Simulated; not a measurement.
## Electronic structure of CH5As (SMILES C[AsH2]) in real space

```xyz
7

C    -2.7338    0.2641   -1.7542
As   -2.4877   -1.5394   -0.9943
H    -2.6715    1.0445   -0.9989
H    -1.9661    0.4267   -2.5109
H    -3.7092    0.3031   -2.2394
H    -3.4294   -1.3387    0.1872
H    -1.2702   -1.1855   -0.1485
```

Geometry: PBE0-D4/def2-TZVP.

Theory: isolated molecule in a Gaussian basis; Kohn-Sham density functional theory, functional PBE0.

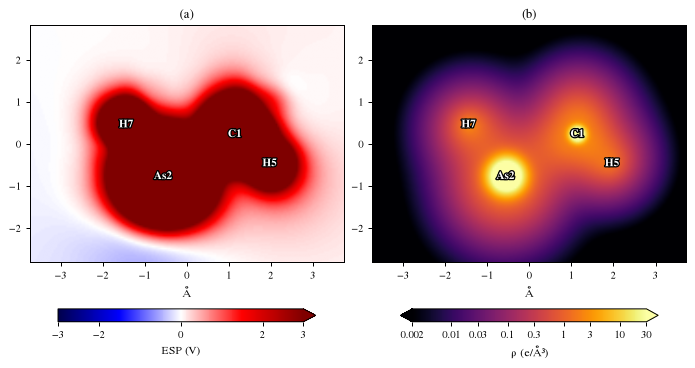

Figure 1. (a) electrostatic potential; (b) electron density on the plane of atoms C1, As2 and H7.

> What does the map show?

Atoms in the plane: C, As and H. C–As (1.97 Å): ρ at the midpoint is about 0.91 e/Å³. C–H (1.09 Å): the density is about 2 e/Å³ at the midpoint. As–H (1.52 Å): the density is about 1.1 e/Å³ at the midpoint. In this plane, outside the dense part of the molecule, the potential is most negative (−0.4 V) near As2.

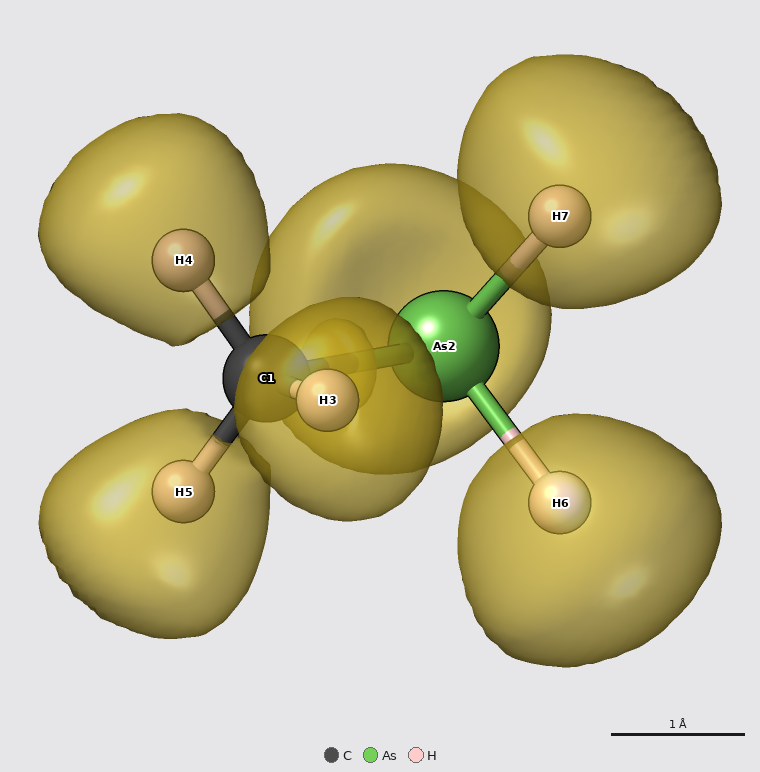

Figure 2. Isosurface of the ELF at 0.85 (yellow), seen at a tilt. Only the valence region is drawn (cores and ρ < 0.01 e/Å³ removed).

> What do the ELF domains correspond to?

At this value the surface marks out one region between bonded As–C atoms (shared pairs), five regions around hydrogen nuclei and one lobe on As, pointing away from the bonds (lone pairs). Profiles from the grid: C–As (1.97 Å): the ELF peaks at about 0.90 between the atoms: a covalent bond. C–H (1.09 Å): the ELF climbs to about 1 towards the hydrogen, as it does in any bond to H (an ordinary covalent bond to hydrogen).

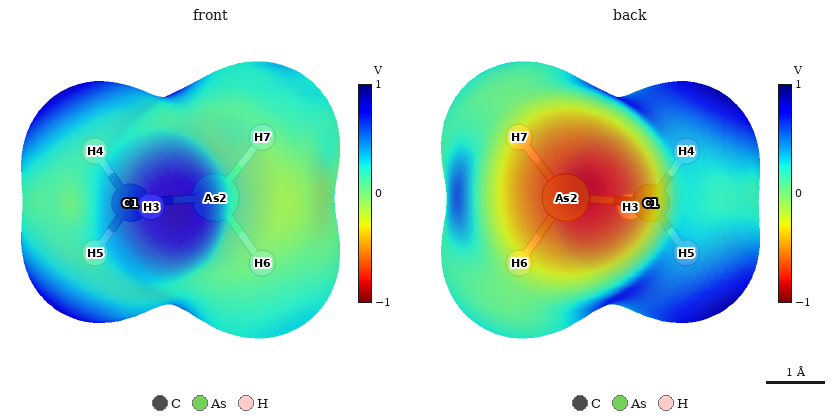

Figure 3. The molecular electrostatic potential painted on the density surface at 0.002 e/bohr³, seen from the front and from behind; red is negative and blue positive.

> Which sites attract a positive test charge, and which a negative one?

A positive charge is drawn to the negative regions and a negative charge to the positive ones. The most negative region (about −0.8 V, or −18 kcal/mol for a unit charge) lies over As2, the most positive (about +0.9 V, or +21 kcal/mol for a unit charge) over H4 and H5.

> What dipole moment does the calculation give?

Its dipole moment is 0.97 D.

Time and hardware: the run behind this (7 atoms in its input) took 2 s (wall time) on 2 threads of Intel Xeon at 2.7 GHz. Launch command: `dft run input.yaml --threads 2 --pin off --max-ram 4350MiB --events-out events.jsonl --progress --plain --runs-dir runs`. The host was shared, so the time is rough. The program was a development build.
